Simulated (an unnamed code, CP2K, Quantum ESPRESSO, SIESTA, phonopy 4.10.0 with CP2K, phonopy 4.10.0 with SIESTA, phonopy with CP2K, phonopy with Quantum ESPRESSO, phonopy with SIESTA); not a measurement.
# SnO2 (P-3m1): modes at Γ in several programs, part 2 of 2

Is this structure of SnO2 (P-3m1) stable at the zone centre, and do the programs agree?

Quantum ESPRESSO 7.5; DFT LDA, scalar-relativistic, plane waves, PseudoDojo norm-conserving pseudopotentials (first level; the others are named where they enter).

So far, highest optical zone-centre mode (no LO-TO term) (cm⁻¹): step 5 (force constants by phonopy, Quantum ESPRESSO LDA (own cell)) 541.

## 7. Displaced cells, SIESTA LDA TZP

Level of this step: DFT LDA, numerical atomic orbitals (TZP), PseudoDojo norm-conserving pseudopotentials converted to PSML (SIESTA).

In this tall cell the chosen directions point almost along c, so the in-plane shifts are only some thousandths of an Å and the in-plane and shear modes carry more noise.

forces.py

```python
import os
import numpy as np
from ase.io import read, write
from ase.units import Rydberg
from ase.calculators.siesta import Siesta
from ase.calculators.siesta.parameters import Species
from glob import glob

def calculator(label):
    return Siesta(label='siesta', directory=label, command='mpirun -n 2 siesta < PREFIX.fdf > PREFIX.out', xc='PW92', basis_set='TZP',
                  energy_shift=0.002 * Rydberg, mesh_cutoff=800 * Rydberg, spin='non-polarized', pseudo_path=os.path.abspath('pseudo'), symlink_pseudos=True,
                  species=[Species(symbol=e, basis_set='TZP', pseudopotential=e + '.psml') for e in ['Sn', 'O']],
                  fdf_arguments={'kgrid.MonkhorstPack': ['9 0 0 0.0', '0 9 0 0.0', '0 0 1 0.0'], 'SCF.DM.Tolerance': 1e-6, 'MaxSCFIterations': 200, 'SCF.MustConverge': True,
                                 'ElectronicTemperature': '0.01 eV', 'SCF.Mixer.Weight': 0.2, 'SCF.Mixer.History': 8, 'Diag.ParallelOverK': True,
                                 'Grid.CellSampling': ['0.5 0.5 0.0', '0.5 0.0 0.5', '0.0 0.5 0.5']})

forces = []
for name in sorted(glob('POSCAR-*')):
    atoms = read(name, format='vasp')
    atoms.calc = calculator(name.replace('POSCAR', 'disp'))
    forces.append(atoms.get_forces())
    print(name, 'energy', round(atoms.get_potential_energy(), 6), 'eV  largest force', round(float(abs(forces[-1]).max()), 5), 'eV/A', flush=True)
np.save('forces.npy', np.array(forces))
```

POSCAR

```
Sn O 
 1.0000000000000000
     3.1753429978470087    0.0000000000000000    0.0000000000000000
    -1.5876714989235043    2.7499277018645456    0.0000000000000000
     0.0000000000000000    0.0000000000000000   20.0000000000000000
 Sn  O  
   1   2
Direct
  0.0000000000000000  0.0000000000000000  0.5000000000000000
  0.3333333333333333  0.6666666666666666  0.5509815000000000
  0.6666666666666666  0.3333333333333333  0.4490185000000000
```

displace.py

```python
import phonopy
from phonopy.interface.calculator import read_crystal_structure, write_supercells_with_displacements

cell, info = read_crystal_structure('POSCAR', interface_mode='vasp')
ph = phonopy.Phonopy(cell, supercell_matrix=[1, 1, 1], primitive_matrix='P')
ph.generate_displacements(distance=0.02)
write_supercells_with_displacements('vasp', ph.supercell, ph.supercells_with_displacements)
ph.save('phonopy_disp.yaml')
print(len(ph.supercells_with_displacements), 'displaced supercells of', len(ph.supercell), 'atoms')
```

Started as:

```bash
> python displace.py
> python forces.py
```

The program printed:

```text
POSCAR-001 energy -3035.6345 eV  largest force 0.56802 eV/A
POSCAR-002 energy -3035.637327 eV  largest force 0.2841 eV/A
POSCAR-003 energy -3035.637306 eV  largest force 0.28752 eV/A
```

Numbers from this step:

| Quantity | Value |
| --- | --- |
| net force left over, by displaced cell | 8.00e-5, 5.90e-4, 2.00e-4 eV/Å |

The largest force components lie between 0.28 and 0.57 eV/Å.

## 8. Force constants by phonopy, SIESTA LDA TZP

phonons.py

```python
import numpy as np
import phonopy

ph = phonopy.load('phonopy_disp.yaml', produce_fc=False, is_nac=False)
f = np.load('forces.npy')
ph.forces = f - f.mean(axis=1, keepdims=True)
ph.produce_force_constants()
ph.symmetrize_force_constants()
ph.run_qpoints([[0, 0, 0]])
print('THz', np.round(ph.qpoints.frequencies[0], 3))
ph.set_irreps([0, 0, 0], degeneracy_tolerance=0.05)
ph.show_irreps()
```

Started as:

```bash
> python phonons.py
```

The program printed:

```text
THz [-0.    -0.     0.    12.651 12.651 13.807 13.807 14.904 16.7  ]

-------------------------------
  Irreducible representations
-------------------------------
q-point: [0. 0. 0.]
Point group: -3m
Point group at q-point: -3m

Original rotation matrices:

     1         2         3         4         5         6
 --------  --------  --------  --------  --------  --------
  1  0  0  -1  0  0   0 -1  0   0  1  0  -1  1  0   1 -1  0
  0  1  0   0 -1  0   1 -1  0  -1  1  0  -1  0  0   1  0  0
  0  0  1   0  0 -1   0  0  1   0  0 -1   0  0  1   0  0 -1

     7         8         9        10        11        12
 --------  --------  --------  --------  --------  --------
  0  1  0   0 -1  0   1 -1  0  -1  1  0  -1  0  0   1  0  0
  1  0  0  -1  0  0   0 -1  0   0  1  0  -1  1  0   1 -1  0
  0  0 -1   0  0  1   0  0 -1   0  0  1   0  0 -1   0  0  1

Transformation matrix:

 1.000 -0.000  0.000
 0.000  1.000  0.000
 0.000  0.000  1.000

Rotation matrices after transformation matrix:

     E         i        C3        S6        C3        S6
 --------  --------  --------  --------  --------  --------
  1  0  0  -1  0  0   0 -1  0   0  1  0  -1  1  0   1 -1  0
  0  1  0   0 -1  0   1 -1  0  -1  1  0  -1  0  0   1  0  0
  0  0  1   0  0 -1   0  0  1   0  0 -1   0  0  1   0  0 -1

    C2'       sgd       C2'       sgd       C2'       sgd
 --------  --------  --------  --------  --------  --------
  0  1  0   0 -1  0   1 -1  0  -1  1  0  -1  0  0   1  0  0
  1  0  0  -1  0  0   0 -1  0   0  1  0  -1  1  0   1 -1  0
  0  0 -1   0  0  1   0  0 -1   0  0  1   0  0 -1   0  0  1

Character table:

  1 (  -0.000): Not found. Try adjusting tolerance value in IRREPS.
    ( 3,   0.0) ( 3, 180.0) ( 0,   0.0) ( 0,   0.0) ( 0,   0.0) ( 0,   0.0)
    ( 1, 180.0) ( 1,   0.0) ( 1, 180.0) ( 1,   0.0) ( 1, 180.0) ( 1,   0.0)

  4 (  12.651): Eu
    ( 2,   0.0) ( 2, 180.0) ( 1, 180.0) ( 1,   0.0) ( 1, 180.0) ( 1,   0.0)
    ( 0,   0.0) ( 0,   0.0) ( 0,   0.0) ( 0,   0.0) ( 0,   0.0) ( 0,   0.0)

  6 (  13.807): Eg
    ( 2,   0.0) ( 2,   0.0) ( 1, 180.0) ( 1, 180.0) ( 1, 180.0) ( 1, 180.0)
    ( 0,   0.0) ( 0,   0.0) ( 0,   0.0) ( 0,   0.0) ( 0,   0.0) ( 0,   0.0)

  8 (  14.904): A1g
    ( 1,   0.0) ( 1,   0.0) ( 1,   0.0) ( 1,   0.0) ( 1,   0.0) ( 1,   0.0)
    ( 1,   0.0) ( 1,   0.0) ( 1,   0.0) ( 1,   0.0) ( 1,   0.0) ( 1,   0.0)

  9 (  16.700): A2u
    ( 1,   0.0) ( 1, 180.0) ( 1,   0.0) ( 1, 180.0) ( 1,   0.0) ( 1, 180.0)
    ( 1, 180.0) ( 1,   0.0) ( 1, 180.0) ( 1,   0.0) ( 1, 180.0) ( 1,   0.0)
```

Numbers from this step:

- highest optical zone-centre mode (no LO-TO term): 557.1 cm⁻¹
- lowest optical zone-centre mode: 422.0 cm⁻¹

No LO-TO term; unit eigenvectors of the mass-weighted matrix. Modes at Γ, with each element's share of the kinetic energy:

| mode | frequency (cm⁻¹) | Sn % | O % |
| --- | --- | --- | --- |
| 1 | 0.0 | 79 | 21 |
| 2 | 0.0 | 79 | 21 |
| 3 | 0.0 | 79 | 21 |
| 4 | 422.0 | 21 | 79 |
| 5 | 422.0 | 21 | 79 |
| 6 | 460.6 | 0 | 100 |
| 7 | 460.6 | 0 | 100 |
| 8 | 497.1 | 0 | 100 |
| 9 | 557.1 | 21 | 79 |

The highest optical mode goes from 541 cm⁻¹ in the first level to 557 cm⁻¹ in the same cell.

## 9. Side by side: Quantum ESPRESSO LDA PseudoDojo 72 (own cell) and SIESTA LDA TZP

Modes are matched by rank at each shared wavevector, so modes of unlike symmetry can be paired where their order differs.

Numbers from this step:

```
root-mean-square difference : 7.41 cm⁻¹
largest difference          : 16.54 cm⁻¹
```

Mode numbers are those of the first run; the acoustic modes at Γ are left out. Frequencies side by side, by row:

| q (reciprocal lattice) | mode | Quantum ESPRESSO LDA PseudoDojo 72 (own cell) (cm⁻¹) | SIESTA LDA TZP (cm⁻¹) |
| --- | --- | --- | --- |
| 0 0 0 | 4 | 416.9 | 422 |
| 0 0 0 | 5 | 416.9 | 422 |
| 0 0 0 | 6 | 461.4 | 460.6 |
| 0 0 0 | 7 | 461.4 | 460.6 |
| 0 0 0 | 8 | 495.3 | 497.1 |
| 0 0 0 | 9 | 540.5 | 557.1 |

The largest difference on the solved modes is 16.5 cm⁻¹, 3.1 % of the first level's highest frequency, between 541 and 557 cm⁻¹ as paired by rank.

## 10. Relaxing the atoms, CP2K LDA DZVP-MOLOPT-SR-GTH

The cell is kept, and the atoms are brought to rest at this level, so that the force constants belong to its own geometry. Gaussian orbitals (DZVP-MOLOPT-SR-GTH) carry the states and a plane-wave grid the density; both limit the forces.

This step: DFT LDA, Gaussian and plane waves, DZVP-MOLOPT-SR-GTH basis, GTH pseudopotentials (CP2K 2026.2).

relax.py

```python
import os
import numpy as np
from ase.io import read, write
from ase.units import Rydberg
from ase.calculators.cp2k import CP2K
from ase.constraints import FixSymmetry
from ase.optimize import BFGS

INP = '''&FORCE_EVAL
 &DFT
  &XC
   &XC_FUNCTIONAL PADE
   &END
  &END
  &MGRID
   REL_CUTOFF 60
  &END
  &QS
   EPS_DEFAULT 1E-12
  &END
  &KPOINTS
   SCHEME MONKHORST-PACK 9 9 1
   GAMMA_CENTERED T
  &END
  &SCF
   EPS_SCF 2E-8
   SCF_GUESS ATOMIC
   ADDED_MOS 8
   &DIAGONALIZATION
   &END
   &MIXING
    METHOD BROYDEN_MIXING
    ALPHA 0.2
    NBUFFER 10
   &END
   &SMEAR
    METHOD FERMI_DIRAC
    ELECTRONIC_TEMPERATURE 300
   &END
  &END
 &END
&END'''

def calculator(label):
    return CP2K(command='mpirun -n 2 cp2k.psmp -s', label=label, xc=None, basis_set='DZVP-MOLOPT-SR-GTH', basis_set_file='BASIS_MOLOPT',
                potential_file='GTH_POTENTIALS', pseudo_potential='GTH-PADE', cutoff=1200 * Rydberg, max_scf=200,
                stress_tensor=False, print_level='MEDIUM', inp=INP)

atoms = read('POSCAR')
atoms.set_constraint(FixSymmetry(atoms, symprec=1e-3))
atoms.calc = calculator('relax')
opt = BFGS(atoms, trajectory='relax.traj')
if not opt.run(fmax=0.002, steps=80):
    raise RuntimeError('relaxation not converged')
print('cell', atoms.cell.cellpar().round(4), 'volume per atom', round(atoms.get_volume() / len(atoms), 4))
```

Changes to POSCAR since step 7:

```diff
@@ -9,3 +9,3 @@
   0.0000000000000000  0.0000000000000000  0.5000000000000000
-  0.3333333333333333  0.6666666666666666  0.5509815000000000
-  0.6666666666666666  0.3333333333333333  0.4490185000000000
+  0.3333333333333333  0.6666666666666666  0.5494727000000000
+  0.6666666666666666  0.3333333333333333  0.4505273000000000
```

Started as:

```bash
> python relax.py
```

The program printed:

```text
[clock times left out]
Step          Energy          fmax
BFGS:    0     -969.274561        0.112889
BFGS:    1     -969.274889        0.090757
BFGS:    2     -969.275483        0.001471
cell [  3.1753   3.1753  20.      90.      90.     120.    ] volume per atom 58.2131
```

Relaxation path:

| step | energy less that of the first step (eV) | largest force (eV/Å) |
| --- | --- | --- |
| 1 | 0.0000 | 0.1129 |
| 2 | -0.0003 | 0.0908 |
| 3 | -0.0009 | 0.0015 |

The relaxed structure:

```
CELL_PARAMETERS angstrom
3.17534 0.00000 0.00000
-1.58767 2.74993 0.00000
0.00000 0.00000 20.00000
ATOMIC_POSITIONS crystal
Sn 0.00000 0.00000 0.50000
O 0.33333 0.66667 0.54906
O 0.66667 0.33333 0.45094
```

The free energy falls by 0.3 meV an atom, and the optimiser's largest gradient ends at 0.001 eV/Å.

## 11. Forces on displaced atoms, CP2K LDA DZVP-MOLOPT-SR-GTH

In this tall cell the chosen directions point almost along c, so the in-plane shifts are only some thousandths of an Å and the in-plane and shear modes carry more noise.

forces.py

```python
import os
import numpy as np
from ase.io import read, write
from ase.units import Rydberg
from ase.calculators.cp2k import CP2K
from glob import glob

INP = '''&FORCE_EVAL
 &DFT
  &XC
   &XC_FUNCTIONAL PADE
   &END
  &END
  &MGRID
   REL_CUTOFF 60
  &END
  &QS
   EPS_DEFAULT 1E-12
  &END
  &KPOINTS
   SCHEME MONKHORST-PACK 9 9 1
   GAMMA_CENTERED T
  &END
  &SCF
   EPS_SCF 2E-8
   SCF_GUESS ATOMIC
   ADDED_MOS 8
   &DIAGONALIZATION
   &END
   &MIXING
    METHOD BROYDEN_MIXING
    ALPHA 0.2
    NBUFFER 10
   &END
   &SMEAR
    METHOD FERMI_DIRAC
    ELECTRONIC_TEMPERATURE 300
   &END
  &END
 &END
&END'''

def calculator(label):
    return CP2K(command='mpirun -n 2 cp2k.psmp -s', label=label, xc=None, basis_set='DZVP-MOLOPT-SR-GTH', basis_set_file='BASIS_MOLOPT',
                potential_file='GTH_POTENTIALS', pseudo_potential='GTH-PADE', cutoff=1200 * Rydberg, max_scf=200,
                stress_tensor=False, print_level='MEDIUM', inp=INP)

forces = []
for name in sorted(glob('POSCAR-*')):
    atoms = read(name, format='vasp')
    atoms.calc = calculator(name.replace('POSCAR', 'disp'))
    forces.append(atoms.get_forces())
    print(name, 'energy', round(atoms.get_potential_energy(), 6), 'eV  largest force', round(float(abs(forces[-1]).max()), 5), 'eV/A', flush=True)
    atoms.calc.close()
np.save('forces.npy', np.array(forces))
```

Changes to POSCAR since step 10:

```diff
@@ -9,3 +9,3 @@
   0.0000000000000000  0.0000000000000000  0.5000000000000000
-  0.3333333333333333  0.6666666666666666  0.5494727000000000
-  0.6666666666666666  0.3333333333333333  0.4505273000000000
+  0.3333333333333333  0.6666666666666666  0.5490614000000001
+  0.6666666666666666  0.3333333333333333  0.4509386000000000
```

displace.py is that of step 7.

Started as:

```bash
> python displace.py
> python forces.py
```

The program printed:

```text
POSCAR-001 energy -969.27014 eV  largest force 0.5336 eV/A
POSCAR-002 energy -969.272824 eV  largest force 0.26533 eV/A
POSCAR-003 energy -969.272624 eV  largest force 0.28317 eV/A
```

Worked out from the results:

```
net force left over, by displaced cell : 7.00e-5, 0.00543, 0.00654 eV/Å
```

The largest force components lie between 0.27 and 0.53 eV/Å.

## 12. From forces to phonons, CP2K LDA DZVP-MOLOPT-SR-GTH

phonons.py is that of step 8.

Started as:

```bash
> python phonons.py
```

The program printed:

```text
THz [-0.    -0.     0.    11.927 11.927 13.981 13.981 14.715 16.187]

-------------------------------
  Irreducible representations
-------------------------------
q-point: [0. 0. 0.]
Point group: -3m
Point group at q-point: -3m

Original rotation matrices:

     1         2         3         4         5         6
 --------  --------  --------  --------  --------  --------
  1  0  0  -1  0  0   0 -1  0   0  1  0  -1  1  0   1 -1  0
  0  1  0   0 -1  0   1 -1  0  -1  1  0  -1  0  0   1  0  0
  0  0  1   0  0 -1   0  0  1   0  0 -1   0  0  1   0  0 -1

     7         8         9        10        11        12
 --------  --------  --------  --------  --------  --------
[...]
Transformation matrix:

 1.000 -0.000  0.000
 0.000  1.000  0.000
 0.000  0.000  1.000

Rotation matrices after transformation matrix:

     E         i        C3        S6        C3        S6
 --------  --------  --------  --------  --------  --------
[...]
C2'       sgd       C2'       sgd       C2'       sgd
 --------  --------  --------  --------  --------  --------
[...]
1  0  0  -1  0  0   0 -1  0   0  1  0  -1  1  0   1 -1  0
  0  0 -1   0  0  1   0  0 -1   0  0  1   0  0 -1   0  0  1

Character table:

  1 (  -0.000): Not found. Try adjusting tolerance value in IRREPS.
    ( 3,   0.0) ( 3, 180.0) ( 0,   0.0) ( 0,   0.0) ( 0,   0.0) ( 0,   0.0)
    ( 1, 180.0) ( 1,   0.0) ( 1, 180.0) ( 1,   0.0) ( 1, 180.0) ( 1,   0.0)

  4 (  11.927): Eu
    ( 2,   0.0) ( 2, 180.0) ( 1, 180.0) ( 1,   0.0) ( 1, 180.0) ( 1,   0.0)
[...]
6 (  13.981): Eg
[...]
8 (  14.715): A1g
[...]
9 (  16.187): A2u
    ( 1,   0.0) ( 1, 180.0) ( 1,   0.0) ( 1, 180.0) ( 1,   0.0) ( 1, 180.0)
    ( 1, 180.0) ( 1,   0.0) ( 1, 180.0) ( 1,   0.0) ( 1, 180.0) ( 1,   0.0)
```

Worked out from the results:

```
highest optical zone-centre mode (no LO-TO term) : 539.9 cm⁻¹
lowest optical zone-centre mode                  : 397.8 cm⁻¹
```

No LO-TO term; unit eigenvectors of the mass-weighted matrix. The modes at Γ (shares of kinetic energy by element, %):

| mode | frequency (cm⁻¹) | Sn % | O % |
| --- | --- | --- | --- |
| 1 | 0.0 | 79 | 21 |
| 2 | 0.0 | 79 | 21 |
| 3 | 0.0 | 79 | 21 |
| 4 | 397.8 | 21 | 79 |
| 5 | 397.8 | 21 | 79 |
| 6 | 466.3 | 0 | 100 |
| 7 | 466.3 | 0 | 100 |
| 8 | 490.9 | 0 | 100 |
| 9 | 539.9 | 21 | 79 |

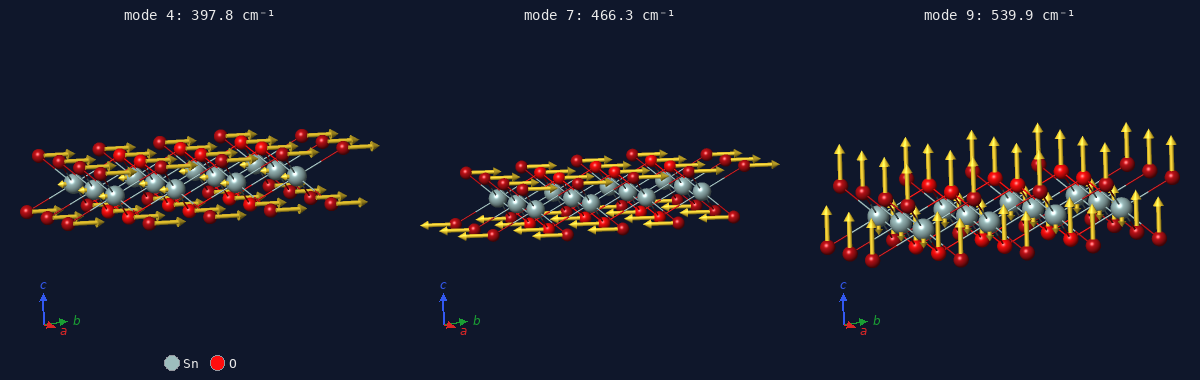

Displacement patterns of modes 4, 7 and 9 at Γ; arrows are exaggerated. 2×3×1 cells are drawn. Some periodic images of atoms are drawn too.

The highest optical mode goes from 540.5 cm⁻¹ in the first level to 539.9 cm⁻¹ in the same cell.

## 13. The two compared: Quantum ESPRESSO LDA PseudoDojo 72 (own cell) and CP2K LDA DZVP-MOLOPT-SR-GTH 1200

Modes are paired by rank here, not by symmetry.

Numbers from this step:

* root-mean-square difference: 11.52 cm⁻¹
* largest difference: 19.07 cm⁻¹

Mode numbers are those of the first run; the acoustic modes at Γ are left out. Frequencies side by side, by row:

| q (reciprocal lattice) | mode | Quantum ESPRESSO LDA PseudoDojo 72 (own cell) (cm⁻¹) | CP2K LDA DZVP-MOLOPT-SR-GTH 1200 (cm⁻¹) |
| --- | --- | --- | --- |
| 0 0 0 | 4 | 416.9 | 397.8 |
| 0 0 0 | 5 | 416.9 | 397.8 |
| 0 0 0 | 6 | 461.4 | 466.3 |
| 0 0 0 | 7 | 461.4 | 466.3 |
| 0 0 0 | 8 | 495.3 | 490.9 |
| 0 0 0 | 9 | 540.5 | 539.9 |

The largest difference on the solved modes is 19.1 cm⁻¹, 3.5 % of the first level's highest frequency, between 417 and 398 cm⁻¹ as paired by rank.

## 14. All levels side by side

Results are set side by side.

Optical modes at the zone centre, no LO-TO term. Levels:

| level | volume (Å³/atom) | highest (cm⁻¹) | median (cm⁻¹) | lowest optical (cm⁻¹) | imaginary modes |
| --- | --- | --- | --- | --- | --- |
| Quantum ESPRESSO LDA PseudoDojo 72 (own cell) | 58.21 | 540.5 | 461.4 | 416.9 | 0 |
| SIESTA LDA TZP | 58.21 | 557.1 | 460.6 | 422 | 0 |
| CP2K LDA DZVP-MOLOPT-SR-GTH 1200 | 58.21 | 539.9 | 466.3 | 397.8 | 0 |

The highest mode spans 539.9 to 557.1 cm⁻¹ over the rows.

## 15. Outcome

```json
{
 "space group after relaxation": "P-3m1",
 "highest and lowest optical mode, Quantum ESPRESSO LDA PseudoDojo 72 (own cell)": "540 and 417 cm⁻¹",
 "highest and lowest optical mode, SIESTA LDA TZP": "557 and 422 cm⁻¹",
 "highest and lowest optical mode, CP2K LDA DZVP-MOLOPT-SR-GTH 1200": "540 and 398 cm⁻¹",
 "highest optical zone-centre mode (no LO-TO term) (first level)": "540.5 cm⁻¹"
}
```

What this shows: With Quantum ESPRESSO LDA the optical modes of SnO2 at the zone centre run from 417 to 541 cm⁻¹, so it is stable at Γ. In the first level's cell, SIESTA LDA TZP misses Quantum ESPRESSO LDA PseudoDojo 72 by 1.4 %, and CP2K LDA DZVP-MOLOPT-SR-GTH 1200, the farthest, misses it by 2.1 % of its highest frequency (root mean square). SIESTA LDA TZP and CP2K LDA DZVP-MOLOPT-SR-GTH 1200 stand 3.0 % apart by the same measure. Where modes are paired by rank, a crossing of modes can hide larger changes than these shares show. No row of the table has an imaginary mode at the zone centre; other wavevectors were not solved. These are harmonic frequencies at zero temperature: anharmonic shifts and linewidths and thermal expansion are left out. The sheet is repeated along c with vacuum between and no cut of the Coulomb interaction. The unnamed code's run uses PAW files made for PBE under another functional. The sheet was typed on a prototype.

[Host names and launcher messages were left out of these logs when they were recorded.]

[Logs are printed without paths, hosts, clocks, repeated set-up lines and the standing remarks that a program may print on its own settings, such as how far it seeks lower states.]

[Hosts, paths, dates, database ids (printed as entryN), source tags and the programs' standing remarks are cut or masked in the printed files.]
